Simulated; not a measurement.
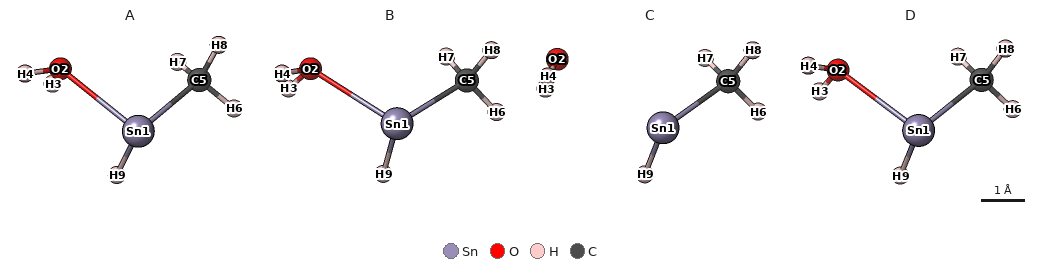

4 geometries from one relaxation of CH6OSn, in shuffled order. Style: ball-and-stick. Shown face on.

The run was meant to prepare an end point of a later path (reaction) calculation, from a guessed geometry; whether the relaxed structure still is that end point isn't judged here.

Theory: RKS B3LYP-D4/def2-SVP. Settings: no spin polarisation; force threshold 0.03 eV/Å; at most 50 steps.

Order the frames from highest to lowest energy.

C, B, D, A. They are steps 0, 2, 4, 14, at +7.47 kcal/mol, +3.88 kcal/mol, +0.42 kcal/mol relative to the last. The largest moves after the best rigid fit, 0.64 Å, are those of O2 and H3. Largest moves by element: H 0.64 Å, O 0.64 Å, C 0.21 Å, Sn 0.14 Å. Some distances before and after: Sn1–O2 3.142 → 2.482 Å, O2–H4 0.987 → 0.968 Å, Sn1–C5 2.219 → 2.234 Å, Sn1–H9 1.802 → 1.812 Å. New bonds form, among them: Sn1–O2 (3.14 → 2.48 Å). Among the angles between lasting bonds that change: Sn1–C5–H7 107.2° → 111.0°. The energy falls by 7.47 kcal/mol in 13 accepted moves (14 points after the start). Largest force component: 0.93 eV/Å at the start, 0.028 eV/Å at the end. The line search rejected the trial step at point 13 of the run, counted from 0. The run took 21 s on 2 threads of Intel(R) Xeon(R) 6975P-C (Granite Rapids) (shared host), peak memory 0.19 GiB.

Limits of the set-up: the start holds two separate molecules, 2.9 Å apart at their closest, whose relative position is a soft coordinate.
